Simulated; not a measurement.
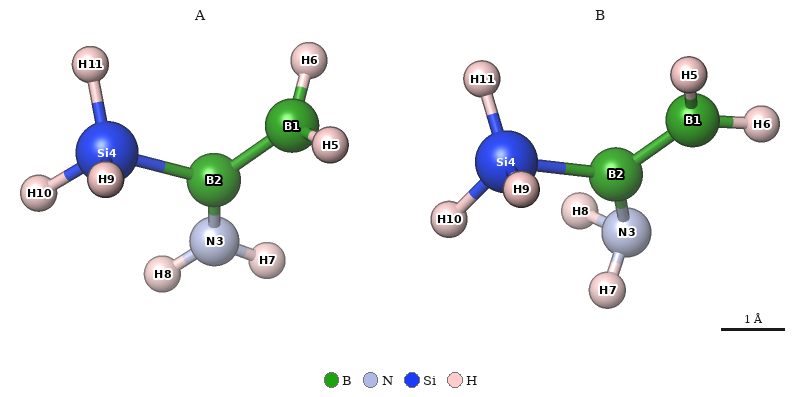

Two geometries of B₂SiNH₇, drawn at one scale. One is the start of a relaxation, the other its converged end. A ball-and-stick model, seen from a free direction.

Method: RKS PBE0-D4/STO-3G. Set-up: no spin polarisation; force threshold 0.015 eV/Å; at most 40 steps.

> Which one is relaxed?

Structure A is the relaxed one. The run was meant to prepare an end point of a later path (torsion) calculation, from a guessed geometry; whether the relaxed structure still is that end point isn't judged here. After 17 accepted moves (19 points after the start) the energy has fallen by 289.0 kJ/mol. The largest force component goes from 4.2 to 0.015 eV/Å. The line search rejected the trial steps at points 13, 16 of the run, counted from 0. The largest move after the best rigid fit is that of H6, 1.33 Å. By element the largest moves are H 1.33 Å, N 0.30 Å, Si 0.16 Å, B 0.10 Å. Some distances before and after: B2–N3 1.512 → 1.382 Å, N3–H8 1.110 → 1.038 Å, B1–H6 1.226 → 1.176 Å, Si4–H11 1.396 → 1.444 Å. Bond angles that change, for instance: B2–N3–H8 104.4° → 124.7°, B2–N3–H7 108.5° → 124.3°, B1–B2–N3 119.5° → 127.8°. Among other motions, groups turn about B1–B2 by about 85°.

Limits of the set-up: STO-3G is a minimal basis, so the numbers are rough.

Time and hardware: the PBE0-D4/STO-3G relaxation behind this (11 atoms in its input) took 45 s (wall time) on one thread of Intel Xeon at 2.7 GHz, with a peak memory of 0.13 GiB. The command was `dft run input.yaml --threads 1 --pin off --max-ram 2048MiB --backend cpu --events-out ev --progress --plain --runs-dir out`. The host was shared with other jobs. The program was a development build.
